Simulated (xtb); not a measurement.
**C$_{2}$H$_{8}$NSb: geometry relaxation (part 3 of 4)**

The same run, continued: C$_{2}$H$_{8}$NSb; GFN0-xTB (xtb 6.7.1). 

Geometry of the input (Å):
```
N  -0.3970  1.8908  -0.2488
C  -0.3505  0.4511  -0.2605
C  0.8083  -0.0587  0.4875
Sb 1.0124  -2.2068  0.3954
H  -1.2581  2.1887  -0.8233
H  -0.6677  2.2319  0.6737
H  -0.2562  0.1671  -1.3350
H  -1.2471  -0.0456  0.0585
H  1.7570  0.4051  0.0841
H  0.7920  0.0845  1.4846
H  0.6356  -2.3105  -1.2934
H  -0.6137  -2.5226  0.7390
```

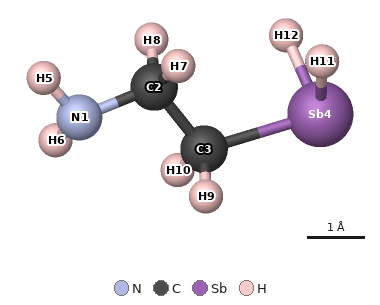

The geometry at step 9 of the log (ball-and-stick view, seen at a tilt; atoms are numbered from 1 in the order of the input).

Output, continued:
```
          ...................................................
          :                      SETUP                      :
          :.................................................:
          :  # basis functions                  38          :
          :  # atomic orbitals                  37          :
          :  # shells                           25          :
          :  # electrons                        26          :
          :  electronic temp.          300.0000000     K    :
          :  accuracy                    1.0000000          :
          :  -> integral cutoff          0.2500000E+02      :
          :  -> integral neglect         0.1000000E-07      :
          ...................................................
  Checking positiv definite overlap ...  done.

         #    Occupation            Energy/Eh            Energy/eV
      -------------------------------------------------------------
         1        2.0000           -0.7040145             -19.1572
       ...           ...                  ...                  ...
         7        2.0000           -0.5400840             -14.6964
         8        2.0000           -0.5075421             -13.8109
         9        2.0000           -0.4975018             -13.5377
        10        2.0000           -0.4889127             -13.3040
        11        2.0000           -0.4811796             -13.0936
        12        2.0000           -0.4398535             -11.9690
        13        2.0000           -0.4367351             -11.8842 (HOMO)
        14                         -0.2334639              -6.3529 (LUMO)
        15                         -0.2135899              -5.8121
        16                         -0.1746597              -4.7527
        17                         -0.1465129              -3.9868
        18                         -0.1132200              -3.0809
       ...                                ...                  ...
        37                          1.0942775              29.7768
      -------------------------------------------------------------
                  HL-Gap            0.2032712 Eh            5.5313 eV
             Fermi-level            0.0000000 Eh            0.0000 eV

 EHT (total)                   0 d,  0 h,  0 min,  0.003 sec
 EHT setup                      ...        0 min,  0.000 sec (  1.364%)
 Coordination number            ...        0 min,  0.000 sec (  0.543%)
 EEQ model density              ...        0 min,  0.000 sec (  1.046%)
 D4 Dispersion                  ...        0 min,  0.000 sec (  2.931%)
 Integral evaluation            ...        0 min,  0.001 sec ( 31.368%)
 Cholesky factorization         ...        0 min,  0.000 sec (  0.816%)
 Zeroth order Hamiltonian       ...        0 min,  0.000 sec (  9.385%)
 Gradient calculation           ...        0 min,  0.002 sec ( 49.226%)

         :::::::::::::::::::::::::::::::::::::::::::::::::::::
         ::                     SUMMARY                     ::
         :::::::::::::::::::::::::::::::::::::::::::::::::::::
         :: total energy             -14.235124076931 Eh    ::
         :: gradient norm              0.000047957321 Eh/a0 ::
         :: HOMO-LUMO gap              5.531291781889 eV    ::
         ::.................................................::
         :: H0 energy                -14.296043832631 Eh    ::
         :: repulsion energy           0.155569098696 Eh    ::
         :: electrostat energy        -0.078844299342 Eh    ::
         :: -> Gsolv                   0.000000000000 Eh    ::
         ::    -> Gsasa                0.000000000000 Eh    ::
         ::    -> Gshift               0.000000000000 Eh    ::
         :: dispersion energy         -0.003041138847 Eh    ::
         :: short-range corr.         -0.012763904807 Eh    ::
         :: add. restraining           0.000000000000 Eh    ::
         :: total charge              -0.000000000000 e     ::
         :::::::::::::::::::::::::::::::::::::::::::::::::::::

           -------------------------------------------------
          |                Property Printout                |
           -------------------------------------------------

    * Orbital Energies and Occupations

         #    Occupation            Energy/Eh            Energy/eV
      -------------------------------------------------------------
         1        2.0000           -0.7040145             -19.1572
         2        2.0000           -0.6961029             -18.9419
         3        2.0000           -0.6223811             -16.9359
         4        2.0000           -0.6039384             -16.4340
         5        2.0000           -0.5695296             -15.4977
         6        2.0000           -0.5602465             -15.2451
         7        2.0000           -0.5400840             -14.6964
         8        2.0000           -0.5075421             -13.8109
         9        2.0000           -0.4975018             -13.5377
        10        2.0000           -0.4889127             -13.3040
        11        2.0000           -0.4811796             -13.0936
        12        2.0000           -0.4398535             -11.9690
        13        2.0000           -0.4367351             -11.8842 (HOMO)
        14                         -0.2334639              -6.3529 (LUMO)
        15                         -0.2135899              -5.8121
        16                         -0.1746597              -4.7527
        17                         -0.1465129              -3.9868
        18                         -0.1132200              -3.0809
        19                         -0.1062349              -2.8908
        20                         -0.1039003              -2.8273
        21                         -0.0818573              -2.2275
        22                         -0.0719050              -1.9566
        23                         -0.0609866              -1.6595
        24                         -0.0128502              -0.3497
       ...                                ...                  ...
        37                          1.0942775              29.7768
      -------------------------------------------------------------
                  HL-Gap            0.2032712 Eh            5.5313 eV
             Fermi-level            0.0000000 Eh            0.0000 eV

     #   Z          covCN         q      C6AA      α(0)
     1   7 n        2.632    -1.141    58.425    11.444
     2   6 c        3.766     0.286    18.276     6.167
     3   6 c        3.716    -0.366    31.817     8.153
     4  51 sb       2.804     0.238   403.787    37.824
     5   1 h        0.860     0.372     0.533     1.143
     6   1 h        0.860     0.376     0.525     1.135
     7   1 h        0.925     0.051     2.313     2.379
     8   1 h        0.924     0.013     2.842     2.636
     9   1 h        0.925     0.146     1.418     1.862
    10   1 h        0.925     0.114     1.665     2.018
    11   1 h        0.941    -0.044     3.937     3.102
    12   1 h        0.941    -0.046     3.989     3.123

 Mol. C6AA /au·bohr⁶  :       2352.651055
 Mol. C8AA /au·bohr⁸  :     111698.910283
 Mol. α(0) /au        :         80.984812

Wiberg/Mayer (AO) data.
largest (>0.10) Wiberg bond orders for each atom

 ---------------------------------------------------------------------------
     #   Z sym  total        # sym  WBO       # sym  WBO       # sym  WBO
 ---------------------------------------------------------------------------
     1   7 n    2.968 --     2 c    0.978     5 h    0.976     6 h    0.975
     2   6 c    3.956 --     3 c    1.024     1 n    0.978     7 h    0.976
                             8 h    0.973
     3   6 c    3.955 --     2 c    1.024     4 sb   0.975     9 h    0.969
                            10 h    0.968
     4  51 sb   2.924 --     3 c    0.975    12 h    0.949    11 h    0.949
     5   1 h    0.980 --     1 n    0.976
     6   1 h    0.981 --     1 n    0.975
     7   1 h    0.993 --     2 c    0.976
     8   1 h    0.984 --     2 c    0.973
     9   1 h    0.984 --     3 c    0.969
    10   1 h    0.980 --     3 c    0.968
    11   1 h    0.954 --     4 sb   0.949
    12   1 h    0.954 --     4 sb   0.949
 ---------------------------------------------------------------------------

Topologies differ in total number of bonds
Writing topology from bond orders to xtbtopo.mol

 dipole moment from electron density (au)
     X       Y       Z
   0.6358  -0.7152   1.0324  total (Debye):    3.578

           -------------------------------------------------
          |                Geometry Summary                 |
           -------------------------------------------------

      molecular mass/u    :      167.8514847
   center of mass at/Å    :        0.7602940      -1.4576749       0.2886254
  moments of inertia/u·Å² :        0.2370408E+02   0.3991858E+03   0.4102227E+03
rotational constants/cm⁻¹ :        0.7111701E+00   0.4223004E-01   0.4109385E-01

 * 10 selected distances

     #   Z          #   Z                                           value/Å
     1   7 n        2   6 c                                       1.4519154
     2   6 c        3   6 c                                       1.5124355
     1   7 n        5   1 h                                       1.0125149 (min)
     1   7 n        6   1 h                                       1.0129040
     2   6 c        7   1 h                                       1.0897504
     2   6 c        8   1 h                                       1.0939559
     3   6 c        9   1 h                                       1.0897484
     3   6 c       10   1 h                                       1.0903113
     4  51 sb      11   1 h                                       1.6953186 (max)
     4  51 sb      12   1 h                                       1.6953033

 * 5 distinct bonds (by element types)

   Z      Z             #   av. dist./Å        max./Å        min./Å
   1 H    6 C           4     1.0909415     1.0939559     1.0897484
   6 C    6 C           1     1.5124355     1.5124355     1.5124355
   1 H    7 N           2     1.0127095     1.0129040     1.0125149
   6 C    7 N           1     1.4519154     1.4519154     1.4519154
   1 H   51 Sb          2     1.6953109     1.6953186     1.6953033

optimized geometry written to: xtbopt.coord

           -------------------------------------------------
          | TOTAL ENERGY              -14.235124076931 Eh   |
          | GRADIENT NORM               0.000047957321 Eh/α |
          | HOMO-LUMO GAP               5.531291781889 eV   |
           -------------------------------------------------

------------------------------------------------------------------------
------------------------------------------------------------------------
 total:
 *  cpu-time:     0 d,  0 h,  0 min,  0.110 sec
 * ratio c/w:     0.999 speedup
 SCF:
 *  cpu-time:     0 d,  0 h,  0 min,  0.004 sec
 * ratio c/w:     0.999 speedup
 ANC optimizer:
 *  cpu-time:     0 d,  0 h,  0 min,  0.094 sec
 * ratio c/w:     0.998 speedup
```

Standard error:
```
normal termination of xtb
```

Trajectory as extended XYZ (Å, eV, eV/Å), 28 frames, from step=0 to step=27:
```
12
Properties=species:S:1:pos:R:3 step=0 energy=-386.92989
N    -0.3970    1.8908   -0.2488
C    -0.3505    0.4511   -0.2605
C     0.8083   -0.0587    0.4875
Sb    1.0124   -2.2068    0.3954
H    -1.2581    2.1887   -0.8233
H    -0.6677    2.2319    0.6737
H    -0.2562    0.1671   -1.3350
H    -1.2471   -0.0456    0.0585
H     1.7570    0.4051    0.0841
H     0.7920    0.0845    1.4846
H     0.6356   -2.3105   -1.2934
H    -0.6137   -2.5226    0.7390
12
Properties=species:S:1:pos:R:3 step=1 energy=-387.27826
N    -0.4308    1.8878   -0.2536
C    -0.3578    0.4375   -0.2900
C     0.8114   -0.0928    0.4724
Sb    1.0909   -2.2868    0.3833
H    -1.2393    2.2050   -0.8230
H    -0.6484    2.2228    0.6861
H    -0.2580    0.1581   -1.3474
H    -1.2706   -0.0344    0.0710
H     1.7318    0.3774    0.0848
H     0.7663    0.1343    1.5215
H     0.6110   -2.2790   -1.2439
H    -0.5917   -2.4547    0.7007
12
Properties=species:S:1:pos:R:3 step=2 energy=-387.28138
N    -0.4539    1.8785   -0.2544
C    -0.3564    0.4229   -0.3120
C     0.8337   -0.0888    0.4677
Sb    1.0094   -2.2642    0.3403
H    -1.2176    2.2090   -0.8177
H    -0.6140    2.2026    0.7016
H    -0.2530    0.1472   -1.3562
H    -1.2775   -0.0310    0.0859
H     1.7351    0.3746    0.0899
H     0.7480    0.2062    1.5411
H     0.6581   -2.2768   -1.2904
H    -0.5971   -2.5052    0.7661
12
Properties=species:S:1:pos:R:3 step=3 energy=-387.33954
N    -0.4502    1.8686   -0.2515
C    -0.3658    0.4157   -0.3132
C     0.8235   -0.0979    0.4656
Sb    1.0684   -2.2597    0.3950
H    -1.2097    2.2128   -0.8224
H    -0.6039    2.1889    0.7031
H    -0.2604    0.1420   -1.3600
H    -1.2849   -0.0384    0.0770
H     1.7316    0.3620    0.0877
H     0.7337    0.1941    1.5259
H     0.6077   -2.2396   -1.2551
H    -0.5753   -2.4736    0.7097
12
Properties=species:S:1:pos:R:3 step=4 energy=-387.34446
N    -0.4448    1.8659   -0.2426
C    -0.3742    0.4159   -0.3098
C     0.8114   -0.1020    0.4655
Sb    1.0814   -2.2717    0.3726
H    -1.2066    2.2247   -0.8170
H    -0.5955    2.1814    0.7105
H    -0.2688    0.1451   -1.3611
H    -1.2890   -0.0449    0.0690
H     1.7218    0.3688    0.0863
H     0.7230    0.1775    1.5143
H     0.6377   -2.2573   -1.2591
H    -0.5816   -2.4285    0.7333
12
Properties=species:S:1:pos:R:3 step=5 energy=-387.35107
N    -0.4466    1.8635   -0.2441
C    -0.3727    0.4138   -0.3157
C     0.8180   -0.0961    0.4622
Sb    1.0710   -2.2652    0.3854
H    -1.2056    2.2259   -0.8116
H    -0.5814    2.1753    0.7129
H    -0.2688    0.1429   -1.3658
H    -1.2858   -0.0488    0.0687
H     1.7222    0.3829    0.0840
H     0.7199    0.1926    1.5110
H     0.6252   -2.2533   -1.2449
H    -0.5806   -2.4585    0.7199
12
Properties=species:S:1:pos:R:3 step=6 energy=-387.35284
N    -0.4464    1.8598   -0.2452
C    -0.3767    0.4106   -0.3206
C     0.8138   -0.0974    0.4626
Sb    1.0715   -2.2625    0.3891
H    -1.2036    2.2308   -0.8038
H    -0.5616    2.1693    0.7150
H    -0.2732    0.1391   -1.3699
H    -1.2904   -0.0503    0.0666
H     1.7179    0.3759    0.0828
H     0.7074    0.2027    1.5089
H     0.6315   -2.2470   -1.2516
H    -0.5756   -2.4559    0.7281
12
Properties=species:S:1:pos:R:3 step=7 energy=-387.35412
N    -0.4456    1.8579   -0.2449
C    -0.3800    0.4099   -0.3243
C     0.8110   -0.0958    0.4612
Sb    1.0744   -2.2595    0.3923
H    -1.2060    2.2374   -0.7933
H    -0.5420    2.1643    0.7176
H    -0.2768    0.1388   -1.3740
H    -1.2927   -0.0531    0.0625
H     1.7139    0.3800    0.0808
H     0.6987    0.2083    1.5029
H     0.6343   -2.2544   -1.2457
H    -0.5744   -2.4588    0.7267
12
Properties=species:S:1:pos:R:3 step=8 energy=-387.35480
N    -0.4444    1.8574   -0.2459
C    -0.3837    0.4104   -0.3301
C     0.8066   -0.0963    0.4563
Sb    1.0750   -2.2621    0.4000
H    -1.2144    2.2451   -0.7765
H    -0.5151    2.1608    0.7191
H    -0.2807    0.1409   -1.3805
H    -1.2962   -0.0542    0.0549
H     1.7088    0.3836    0.0767
H     0.6897    0.2103    1.4937
H     0.6441   -2.2556   -1.2395
H    -0.5750   -2.4652    0.7337
12
Properties=species:S:1:pos:R:3 step=9 energy=-387.35544
N    -0.4446    1.8583   -0.2480
C    -0.3858    0.4117   -0.3333
C     0.8027   -0.0952    0.4562
Sb    1.0784   -2.2589    0.4016
H    -1.2256    2.2470   -0.7618
H    -0.4946    2.1611    0.7181
H    -0.2812    0.1425   -1.3838
H    -1.2993   -0.0526    0.0499
H     1.7064    0.3815    0.0762
H     0.6836    0.2152    1.4920
H     0.6473   -2.2693   -1.2365
H    -0.5726   -2.4663    0.7313
12
Properties=species:S:1:pos:R:3 step=10 energy=-387.35617
N    -0.4456    1.8600   -0.2518
C    -0.3862    0.4130   -0.3370
C     0.8004   -0.0947    0.4544
Sb    1.0782   -2.2579    0.4057
H    -1.2424    2.2442   -0.7449
H    -0.4735    2.1629    0.7151
H    -0.2796    0.1445   -1.3876
H    -1.3013   -0.0503    0.0442
H     1.7055    0.3799    0.0755
H     0.6814    0.2173    1.4907
H     0.6512   -2.2763   -1.2337
H    -0.5734   -2.4675    0.7313
12
Properties=species:S:1:pos:R:3 step=11 energy=-387.35684
N    -0.4486    1.8617   -0.2590
C    -0.3855    0.4138   -0.3427
C     0.7987   -0.0935    0.4512
Sb    1.0746   -2.2575    0.4129
H    -1.2725    2.2354   -0.7172
H    -0.4393    2.1657    0.7086
H    -0.2754    0.1457   -1.3931
H    -1.3023   -0.0484    0.0360
H     1.7054    0.3791    0.0740
H     0.6810    0.2193    1.4893
H     0.6564   -2.2809   -1.2297
H    -0.5776   -2.4655    0.7315
12
Properties=species:S:1:pos:R:3 step=12 energy=-387.35697
N    -0.4503    1.8612   -0.2600
C    -0.3839    0.4128   -0.3420
C     0.8005   -0.0929    0.4517
Sb    1.0722   -2.2576    0.4125
H    -1.2757    2.2302   -0.7157
H    -0.4400    2.1662    0.7055
H    -0.2728    0.1441   -1.3921
H    -1.3003   -0.0498    0.0366
H     1.7070    0.3799    0.0745
H     0.6839    0.2187    1.4908
H     0.6545   -2.2764   -1.2306
H    -0.5805   -2.4615    0.7307
12
Properties=species:S:1:pos:R:3 step=13 energy=-387.35709
N    -0.4531    1.8588   -0.2642
C    -0.3842    0.4103   -0.3436
C     0.8012   -0.0912    0.4508
Sb    1.0695   -2.2566    0.4152
H    -1.2877    2.2263   -0.7038
H    -0.4206    2.1662    0.7017
H    -0.2735    0.1392   -1.3932
H    -1.2992   -0.0532    0.0367
H     1.7070    0.3816    0.0723
H     0.6839    0.2220    1.4889
H     0.6559   -2.2731   -1.2289
H    -0.5845   -2.4555    0.7299
12
Properties=species:S:1:pos:R:3 step=14 energy=-387.35715
N    -0.4532    1.8579   -0.2649
C    -0.3843    0.4096   -0.3421
C     0.8017   -0.0906    0.4517
Sb    1.0691   -2.2561    0.4142
H    -1.2879    2.2263   -0.7043
H    -0.4198    2.1671    0.6992
H    -0.2749    0.1366   -1.3914
H    -1.2985   -0.0542    0.0398
H     1.7073    0.3815    0.0715
H     0.6851    0.2231    1.4891
H     0.6551   -2.2725   -1.2297
H    -0.5848   -2.4538    0.7287
12
Properties=species:S:1:pos:R:3 step=15 energy=-387.35718
N    -0.4534    1.8575   -0.2661
C    -0.3850    0.4092   -0.3407
C     0.8022   -0.0907    0.4515
Sb    1.0690   -2.2561    0.4139
H    -1.2886    2.2254   -0.7046
H    -0.4174    2.1693    0.6969
H    -0.2778    0.1343   -1.3897
H    -1.2987   -0.0537    0.0440
H     1.7075    0.3806    0.0698
H     0.6873    0.2242    1.4889
H     0.6551   -2.2720   -1.2297
H    -0.5855   -2.4531    0.7278
12
Properties=species:S:1:pos:R:3 step=16 energy=-387.35724
N    -0.4531    1.8572   -0.2693
C    -0.3873    0.4086   -0.3376
C     0.8029   -0.0908    0.4507
Sb    1.0686   -2.2563    0.4143
H    -1.2907    2.2239   -0.7044
H    -0.4094    2.1748    0.6915
H    -0.2860    0.1291   -1.3860
H    -1.2999   -0.0514    0.0537
H     1.7072    0.3791    0.0648
H     0.6924    0.2263    1.4880
H     0.6565   -2.2725   -1.2299
H    -0.5863   -2.4531    0.7262
12
Properties=species:S:1:pos:R:3 step=17 energy=-387.35730
N    -0.4520    1.8569   -0.2718
C    -0.3903    0.4080   -0.3343
C     0.8033   -0.0911    0.4494
Sb    1.0687   -2.2566    0.4148
H    -1.2894    2.2241   -0.7063
H    -0.4038    2.1793    0.6872
H    -0.2958    0.1238   -1.3821
H    -1.3016   -0.0483    0.0642
H     1.7060    0.3779    0.0588
H     0.6976    0.2275    1.4868
H     0.6584   -2.2729   -1.2298
H    -0.5864   -2.4537    0.7251
12
Properties=species:S:1:pos:R:3 step=18 energy=-387.35736
N    -0.4503    1.8568   -0.2754
C    -0.3939    0.4072   -0.3307
C     0.8035   -0.0912    0.4477
Sb    1.0688   -2.2569    0.4159
H    -1.2897    2.2244   -0.7065
H    -0.3948    2.1837    0.6817
H    -0.3072    0.1175   -1.3777
H    -1.3039   -0.0438    0.0763
H     1.7041    0.3772    0.0513
H     0.7037    0.2291    1.4852
H     0.6613   -2.2750   -1.2296
H    -0.5868   -2.4542    0.7238
```
